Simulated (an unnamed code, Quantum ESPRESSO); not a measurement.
# Complex bands of CsPbCl3, cubic perovskite type, lattice constant set to 5.73 Å, part 2 of 3

Aim: how fast states decay in the gap of CsPbCl3, cubic perovskite type, lattice constant set to 5.73 Å.

Quantum ESPRESSO 7.5; plane-wave DFT, PBE, GBRV ultrasoft pseudopotentials; cross-check by the unnamed code with PAW datasets.

So far. Step 2 (SCF with pw.x): The run needed 9 iterations to bring the estimated error under 1e-09 Ry.

## Step 3: Complex band structure

Level of this step: complex band structure by pwcond; plane-wave DFT, PBE, GBRV ultrasoft pseudopotentials (Quantum ESPRESSO).

ikind = 0 solves one period of the crystal for all kz, real and complex, at each energy and k across. ewind and epsproj trim the two-dimensional plane-wave basis; nz1 sets the subslabs.

Contents of cbs.in:

```
&inputcond
  outdir = './out'
  prefixl = 'scf'
  band_file = 'cbs'
  ikind = 0
  ewind = 4.0
  epsproj = 1e-05
  nz1 = 7
  energy0 = 4.48
  denergy = -0.16
/
4
  0.00000000 0.00000000 1.00000000
  0.50000000 0.00000000 1.00000000
  0.50000000 0.50000000 1.00000000
  0.25000000 0.00000000 1.00000000
41
```

Started as:

```
$ OMP_NUM_THREADS=1 mpirun -n 2 pwcond.x -in cbs.in > cbs.out
```

Output:

```text
[banner, memory and clock lines left out]
Program PWCOND v.7.5 starts

          URL

     ./out/scf.save/

     IMPORTANT: XC functional enforced from input :
     Exchange-correlation= PBE
                           (   1   4   3   4   0   0   0)
     Any further DFT definition will be discarded
     Please, verify this is what you really want

     Check: negative core charge=   -0.000005

     negative rho (up, down):  5.914E-02 0.000E+00
     Reading collected, re-writing distributed wavefunctions

===== INPUT FILE containing the left lead =====

     GEOMETRY:

     lattice parameter (alat)  =      10.8281  a.u.
     the volume                =    1269.5812 (a.u.)^3
     the cross section         =     117.2484 (a.u.)^2
     l of the unit cell        =       1.0000 (alat)
     number of atoms/cell      =            5
     number of atomic types    =            3

     crystal axes: (cart. coord. in units of alat)
               a(1) = (  1.0000  0.0000  0.0000 )
               a(2) = (  0.0000  1.0000  0.0000 )
               a(3) = (  0.0000  0.0000  1.0000 )

   Cartesian axes

     site n.     atom                  positions (alat units)
          1        Cs     tau(  1)=(  0.0000  0.0000  1.0000  )
          2        Cl     tau(  2)=(  0.5000  0.5000  1.0000  )
          3        Pb     tau(  3)=(  0.5000  0.5000  0.5000  )
          4        Cl     tau(  4)=(  0.5000  0.0000  0.5000  )
          5        Cl     tau(  5)=(  0.0000  0.5000  0.5000  )

     nr1s                      =           45
     nr2s                      =           45
     nr3s                      =           45
     nr1sx                     =           45
     nr2sx                     =           45
     nr3sx                     =           45
     nr1                       =           50
     nr2                       =           50
     nr3                       =           50
     nr1x                      =           50
     nr2x                      =           50
     nr3x                      =           50

 _______________________________
  Radii of nonlocal spheres:

     type       ibeta     ang. mom.          radius (alat units)
       Cs         1         0                    0.2139
       Cs         2         0                    0.2139
       Cs         3         1                    0.2139
       Cs         4         1                    0.2139
       Cs         5         2                    0.2139
       Cs         6         2                    0.2139
       Cl         1         0                    0.1206
       Cl         2         0                    0.1206
       Cl         3         1                    0.1206
       Cl         4         1                    0.1206
       Cl         5         2                    0.1206
       Cl         6         2                    0.1206
       Pb         1         0                    0.2146
       Pb         2         0                    0.2146
       Pb         3         1                    0.2146
       Pb         4         1                    0.2146
       Pb         5         2                    0.2146
       Pb         6         2                    0.2146
----- General information -----

----- Complex band structure calculation -----

     nrx                       =           45
     nry                       =           45
     nz1                       =            7

     energy0               =         4.5E+00
     denergy               =        -1.6E-01
     nenergy               =         41
     ecut2d                =         4.0E+01
     ewind                 =         4.0E+00
     epsproj               =         1.0E-05

     number of k_|| points=    4
                       cryst. coord.
        k(    1) = (   0.0000000   0.0000000), wk =   0.2500000
        k(    2) = (   0.5000000   0.0000000), wk =   0.2500000
        k(    3) = (   0.5000000   0.5000000), wk =   0.2500000
        k(    4) = (   0.2500000   0.0000000), wk =   0.2500000
----- Information about left lead -----

     nocros                   =           36
     noins                    =           54
     norb                     =          126
     norbf                    =          126
     nrz                      =           45

      iorb      type   ibeta   ang. mom.   m       position (alat)
        1        1       1        0        1   taunew(   1)=(  0.0000  0.0000  0.0000)
        2        1       2        0        1   taunew(   2)=(  0.0000  0.0000  0.0000)
        3        1       3        1        1   taunew(   3)=(  0.0000  0.0000  0.0000)
        4        1       3        1        2   taunew(   4)=(  0.0000  0.0000  0.0000)
        5        1       3        1        3   taunew(   5)=(  0.0000  0.0000  0.0000)
        6        1       4        1        1   taunew(   6)=(  0.0000  0.0000  0.0000)
        7        1       4        1        2   taunew(   7)=(  0.0000  0.0000  0.0000)
        8        1       4        1        3   taunew(   8)=(  0.0000  0.0000  0.0000)
        9        1       5        2        1   taunew(   9)=(  0.0000  0.0000  0.0000)
       10        1       5        2        2   taunew(  10)=(  0.0000  0.0000  0.0000)
       11        1       5        2        3   taunew(  11)=(  0.0000  0.0000  0.0000)
       12        1       5        2        4   taunew(  12)=(  0.0000  0.0000  0.0000)
       13        1       5        2        5   taunew(  13)=(  0.0000  0.0000  0.0000)
       14        1       6        2        1   taunew(  14)=(  0.0000  0.0000  0.0000)
       15        1       6        2        2   taunew(  15)=(  0.0000  0.0000  0.0000)
       16        1       6        2        3   taunew(  16)=(  0.0000  0.0000  0.0000)
       17        1       6        2        4   taunew(  17)=(  0.0000  0.0000  0.0000)
       18        1       6        2        5   taunew(  18)=(  0.0000  0.0000  0.0000)
       19        2       1        0        1   taunew(  19)=(  0.5000  0.5000  0.0000)
       20        2       2        0        1   taunew(  20)=(  0.5000  0.5000  0.0000)
       21        2       3        1        1   taunew(  21)=(  0.5000  0.5000  0.0000)
       22        2       3        1        2   taunew(  22)=(  0.5000  0.5000  0.0000)
       23        2       3        1        3   taunew(  23)=(  0.5000  0.5000  0.0000)
       24        2       4        1        1   taunew(  24)=(  0.5000  0.5000  0.0000)
       25        2       4        1        2   taunew(  25)=(  0.5000  0.5000  0.0000)
       26        2       4        1        3   taunew(  26)=(  0.5000  0.5000  0.0000)
       27        2       5        2        1   taunew(  27)=(  0.5000  0.5000  0.0000)
[...]
49        3       5        2        5   taunew(  49)=(  0.5000  0.5000  0.5000)
       50        3       6        2        1   taunew(  50)=(  0.5000  0.5000  0.5000)
       51        3       6        2        2   taunew(  51)=(  0.5000  0.5000  0.5000)
       52        3       6        2        3   taunew(  52)=(  0.5000  0.5000  0.5000)
       53        3       6        2        4   taunew(  53)=(  0.5000  0.5000  0.5000)
       54        3       6        2        5   taunew(  54)=(  0.5000  0.5000  0.5000)
       55        2       1        0        1   taunew(  55)=(  0.5000  0.0000  0.5000)
       56        2       2        0        1   taunew(  56)=(  0.5000  0.0000  0.5000)
       57        2       3        1        1   taunew(  57)=(  0.5000  0.0000  0.5000)
       58        2       3        1        2   taunew(  58)=(  0.5000  0.0000  0.5000)
       59        2       3        1        3   taunew(  59)=(  0.5000  0.0000  0.5000)
       60        2       4        1        1   taunew(  60)=(  0.5000  0.0000  0.5000)
       61        2       4        1        2   taunew(  61)=(  0.5000  0.0000  0.5000)
       62        2       4        1        3   taunew(  62)=(  0.5000  0.0000  0.5000)
       63        2       5        2        1   taunew(  63)=(  0.5000  0.0000  0.5000)
       64        2       5        2        2   taunew(  64)=(  0.5000  0.0000  0.5000)
       65        2       5        2        3   taunew(  65)=(  0.5000  0.0000  0.5000)
       66        2       5        2        4   taunew(  66)=(  0.5000  0.0000  0.5000)
       67        2       5        2        5   taunew(  67)=(  0.5000  0.0000  0.5000)
       68        2       6        2        1   taunew(  68)=(  0.5000  0.0000  0.5000)
       69        2       6        2        2   taunew(  69)=(  0.5000  0.0000  0.5000)
       70        2       6        2        3   taunew(  70)=(  0.5000  0.0000  0.5000)
       71        2       6        2        4   taunew(  71)=(  0.5000  0.0000  0.5000)
       72        2       6        2        5   taunew(  72)=(  0.5000  0.0000  0.5000)
       73        2       1        0        1   taunew(  73)=(  0.0000  0.5000  0.5000)
       74        2       2        0        1   taunew(  74)=(  0.0000  0.5000  0.5000)
       75        2       3        1        1   taunew(  75)=(  0.0000  0.5000  0.5000)
       76        2       3        1        2   taunew(  76)=(  0.0000  0.5000  0.5000)
       77        2       3        1        3   taunew(  77)=(  0.0000  0.5000  0.5000)
       78        2       4        1        1   taunew(  78)=(  0.0000  0.5000  0.5000)
       79        2       4        1        2   taunew(  79)=(  0.0000  0.5000  0.5000)
       80        2       4        1        3   taunew(  80)=(  0.0000  0.5000  0.5000)
       81        2       5        2        1   taunew(  81)=(  0.0000  0.5000  0.5000)
       82        2       5        2        2   taunew(  82)=(  0.0000  0.5000  0.5000)
       83        2       5        2        3   taunew(  83)=(  0.0000  0.5000  0.5000)
       84        2       5        2        4   taunew(  84)=(  0.0000  0.5000  0.5000)
       85        2       5        2        5   taunew(  85)=(  0.0000  0.5000  0.5000)
       86        2       6        2        1   taunew(  86)=(  0.0000  0.5000  0.5000)
       87        2       6        2        2   taunew(  87)=(  0.0000  0.5000  0.5000)
       88        2       6        2        3   taunew(  88)=(  0.0000  0.5000  0.5000)
       89        2       6        2        4   taunew(  89)=(  0.0000  0.5000  0.5000)
       90        2       6        2        5   taunew(  90)=(  0.0000  0.5000  0.5000)
       91        1       1        0        1   taunew(  91)=(  0.0000  0.0000  1.0000)
       92        1       2        0        1   taunew(  92)=(  0.0000  0.0000  1.0000)
       93        1       3        1        1   taunew(  93)=(  0.0000  0.0000  1.0000)
       94        1       3        1        2   taunew(  94)=(  0.0000  0.0000  1.0000)
       95        1       3        1        3   taunew(  95)=(  0.0000  0.0000  1.0000)
       96        1       4        1        1   taunew(  96)=(  0.0000  0.0000  1.0000)
       97        1       4        1        2   taunew(  97)=(  0.0000  0.0000  1.0000)
       98        1       4        1        3   taunew(  98)=(  0.0000  0.0000  1.0000)
       99        1       5        2        1   taunew(  99)=(  0.0000  0.0000  1.0000)
      100        1       5        2        2   taunew( 100)=(  0.0000  0.0000  1.0000)
      101        1       5        2        3   taunew( 101)=(  0.0000  0.0000  1.0000)
      102        1       5        2        4   taunew( 102)=(  0.0000  0.0000  1.0000)
      103        1       5        2        5   taunew( 103)=(  0.0000  0.0000  1.0000)
      104        1       6        2        1   taunew( 104)=(  0.0000  0.0000  1.0000)
      105        1       6        2        2   taunew( 105)=(  0.0000  0.0000  1.0000)
      106        1       6        2        3   taunew( 106)=(  0.0000  0.0000  1.0000)
      107        1       6        2        4   taunew( 107)=(  0.0000  0.0000  1.0000)
      108        1       6        2        5   taunew( 108)=(  0.0000  0.0000  1.0000)
      109        2       1        0        1   taunew( 109)=(  0.5000  0.5000  1.0000)
      110        2       2        0        1   taunew( 110)=(  0.5000  0.5000  1.0000)
      111        2       3        1        1   taunew( 111)=(  0.5000  0.5000  1.0000)
      112        2       3        1        2   taunew( 112)=(  0.5000  0.5000  1.0000)
      113        2       3        1        3   taunew( 113)=(  0.5000  0.5000  1.0000)
      114        2       4        1        1   taunew( 114)=(  0.5000  0.5000  1.0000)
      115        2       4        1        2   taunew( 115)=(  0.5000  0.5000  1.0000)
      116        2       4        1        3   taunew( 116)=(  0.5000  0.5000  1.0000)
      117        2       5        2        1   taunew( 117)=(  0.5000  0.5000  1.0000)
      118        2       5        2        2   taunew( 118)=(  0.5000  0.5000  1.0000)
      119        2       5        2        3   taunew( 119)=(  0.5000  0.5000  1.0000)
      120        2       5        2        4   taunew( 120)=(  0.5000  0.5000  1.0000)
      121        2       5        2        5   taunew( 121)=(  0.5000  0.5000  1.0000)
      122        2       6        2        1   taunew( 122)=(  0.5000  0.5000  1.0000)
      123        2       6        2        2   taunew( 123)=(  0.5000  0.5000  1.0000)
      124        2       6        2        3   taunew( 124)=(  0.5000  0.5000  1.0000)
      125        2       6        2        4   taunew( 125)=(  0.5000  0.5000  1.0000)
      126        2       6        2        5   taunew( 126)=(  0.5000  0.5000  1.0000)
 ngper, shell number =          373          51
 ngper, n2d =          373         236
---  E-Ef =    4.4800000  k =    0.0000000   0.0000000
---  ie =          1  ik =          1
 Nchannels of the left tip =            0
 Right moving states:
   k1(2pi/a)   k2(2pi/a)   E-Ef (eV)
 Left moving states:
   k1(2pi/a)   k2(2pi/a)   E-Ef (eV)

---  E-Ef =    4.3200000  k =    0.0000000   0.0000000
---  ie =          2  ik =          1
 Nchannels of the left tip =            0
 Right moving states:
   k1(2pi/a)   k2(2pi/a)   E-Ef (eV)
 Left moving states:
   k1(2pi/a)   k2(2pi/a)   E-Ef (eV)
[... further energies and points left out ...]
---  E-Ef =   -1.7600000  k =    0.2500000   0.0000000
---  ie =         40  ik =          4
 Nchannels of the left tip =            1
 Right moving states:
   k1(2pi/a)   k2(2pi/a)   E-Ef (eV)
   0.3016621   0.0000000  -1.7600000
 Left moving states:
   k1(2pi/a)   k2(2pi/a)   E-Ef (eV)
  -0.3016621   0.0000000  -1.7600000

---  E-Ef =   -1.9200000  k =    0.2500000   0.0000000
---  ie =         41  ik =          4
 Nchannels of the left tip =            1
 Right moving states:
   k1(2pi/a)   k2(2pi/a)   E-Ef (eV)
   0.2286806   0.0000000  -1.9200000
 Left moving states:
   k1(2pi/a)   k2(2pi/a)   E-Ef (eV)
  -0.2286806   0.0000000  -1.9200000

Note: The following floating-point exceptions are signalling: IEEE_UNDERFLOW_FLAG
Note: The following floating-point exceptions are signalling: IEEE_UNDERFLOW_FLAG
```

This step gave:

| Property | Result |
| --- | --- |
| peak of the smallest κ at the zone centre | 0.218 Å⁻¹ |
| energy of the peak at the zone centre | 0.64 eV |
| peak of the smallest κ at (1/2, 0) | 0.186 Å⁻¹ |
| peak of the smallest κ at (1/2, 1/2) | 0.143 Å⁻¹ |
| peak of the smallest κ at (1/4, 0) | 0.205 Å⁻¹ |

K across = (0, 0) in the cell's reciprocal vectors; values within 0.0025 1/Å of each other count once, columns are sorted by size at each energy, a dash where no further value was kept. Table of Im kz of the slowest decaying states by energy, zero at the highest filled level of the SCF mesh:

```
energy (eV)  decay 1 (Å⁻¹)  decay 2 (Å⁻¹)  decay 3 (Å⁻¹)
     -1.440          0.015          0.443          0.548
     -0.960          0.148          0.493          0.607
     -0.480          0.188          0.512          0.631
      0.000          0.208          0.514          0.637
      0.480          0.217          0.505          0.633
      0.960          0.216          0.486           0.62
      1.440          0.207          0.458            0.6
      1.920          0.188           0.42          0.573
      2.560          0.141           0.35          0.525
      3.040          0.064          0.273          0.478
      3.520          0.139          0.419          0.454
      4.000          0.339          0.363          0.529
```

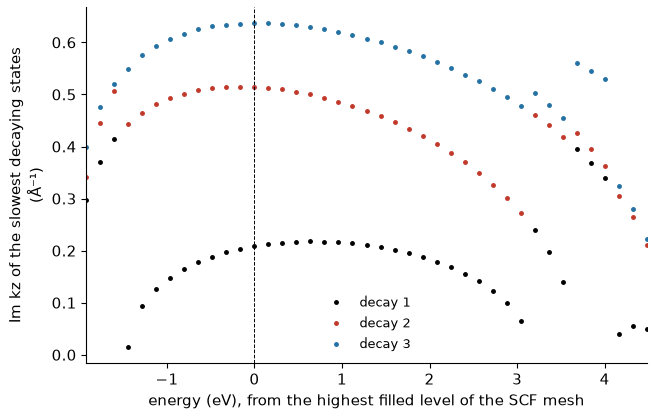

Im kz of the slowest decaying states against energy.

K across = (0, 0) in the cell's reciprocal vectors. Re kz of states that move upwards against energy, zero at the highest filled level of the SCF mesh:

```
energy (eV)  channel 1 (Å⁻¹)  channel 2 (Å⁻¹)
      -1.92            0.330                -
      -1.60            0.447                -
      -1.12                -                -
      -0.80                -                -
      -0.48                -                -
       0.00                -                -
       0.32                -                -
       0.64                -                -
       1.12                -                -
       1.44                -                -
       1.92                -                -
       2.24                -                -
       2.56                -                -
       3.04                -                -
       3.36           -0.453                -
       3.68           -0.390           0.0379
       4.16                -                -
       4.48                -                -
```

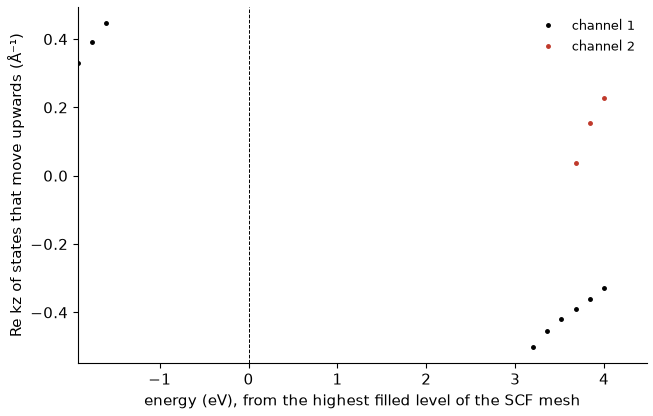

Re kz of states that move upwards against energy.

K across = (1/2, 0) in the cell's reciprocal vectors; values within 0.0025 1/Å of each other count once, columns are sorted by size at each energy, a dash where no further value was kept. Table of Im kz of the slowest decaying states by energy, zero at the highest filled level of the SCF mesh:

```
energy (eV)  decay 1 (Å⁻¹)  decay 2 (Å⁻¹)  decay 3 (Å⁻¹)
     -1.440          0.336           0.57          0.648
     -0.960          0.464          0.681          0.707
     -0.480          0.109          0.517          0.732
      0.000          0.164          0.535          0.716
      0.480          0.183          0.531          0.696
      0.960          0.185          0.509          0.672
      1.440          0.174          0.467          0.644
      1.920           0.15            0.4           0.61
      2.560          0.073          0.205          0.556
      3.040          0.506          0.678          0.683
      3.520          0.282          0.444          0.611
      4.000          0.374          0.535          0.578
```

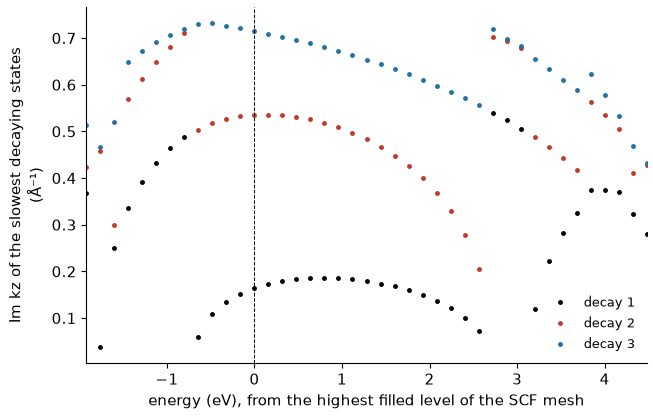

Im kz of the slowest decaying states against energy.

K across = (1/2, 1/2) in the cell's reciprocal vectors; values within 0.0025 1/Å of each other count once, columns are sorted by size at each energy, a dash where no further value was kept. Table of Im kz of the slowest decaying states by energy, zero at the highest filled level of the SCF mesh:

```
energy (eV)  decay 1 (Å⁻¹)  decay 2 (Å⁻¹)  decay 3 (Å⁻¹)
     -1.440          0.291          0.572          0.854
     -0.960          0.403          0.469           0.54
     -0.480          0.448          0.642           0.78
      0.000           0.01          0.462          0.659
      0.480          0.129          0.452          0.666
      0.960          0.143           0.42          0.666
      1.440          0.131          0.361          0.659
      1.920           0.09          0.245          0.644
      2.560          0.613          0.764          0.797
      3.040          0.247           0.58          0.721
      3.520           0.35          0.538           0.67
      4.000          0.405          0.482          0.612
```

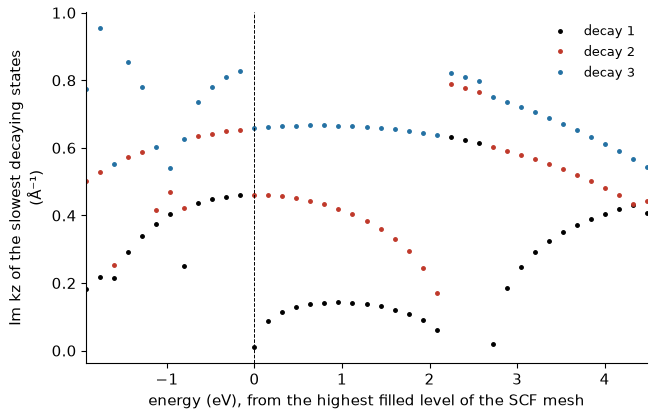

Im kz of the slowest decaying states against energy.

K across = (1/4, 0) in the cell's reciprocal vectors; values within 0.0025 1/Å of each other count once, columns are sorted by size at each energy, a dash where no further value was kept. Im kz of the slowest decaying states against energy, zero at the highest filled level of the SCF mesh:

```
energy (eV)  decay 1 (Å⁻¹)  decay 2 (Å⁻¹)  decay 3 (Å⁻¹)
     -1.440          0.558          0.562          0.637
     -0.960          0.116          0.642          0.668
     -0.480           0.17          0.685          0.698
      0.000          0.195          0.666          0.707
      0.480          0.204          0.638          0.711
      0.960          0.204           0.61          0.705
      1.440          0.193          0.576          0.692
      1.920          0.171          0.537          0.674
      2.560          0.113           0.47          0.633
      3.040          0.404           0.56          0.582
      3.520          0.313          0.449           0.52
      4.000          0.135          0.251          0.445
```

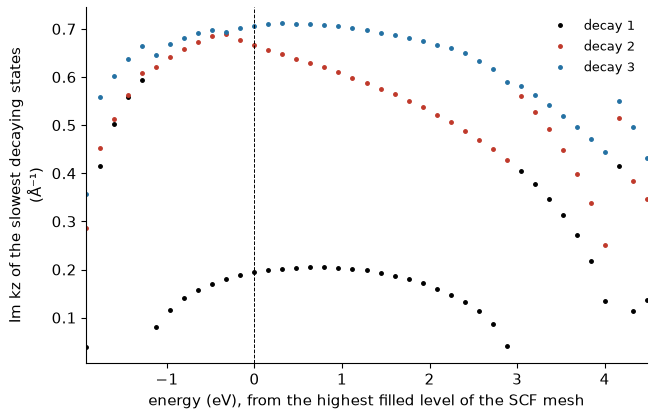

Im kz of the slowest decaying states against energy.

[end of part 2 of 3]

[Logs are printed without paths, hosts, clocks, repeated set-up lines and the standing remarks that a program may print on its own settings, such as how far it seeks lower states.]

[Hosts, paths, dates, database ids (printed as entryN), source tags and the programs' standing remarks are cut or masked in the printed files.]

[Maps of the electrostatic potential energy from the unnamed code leave out the sawtooth potential of an applied field or a dipole correction, so their vacuum need not be flat; planar profiles and work functions include it.]
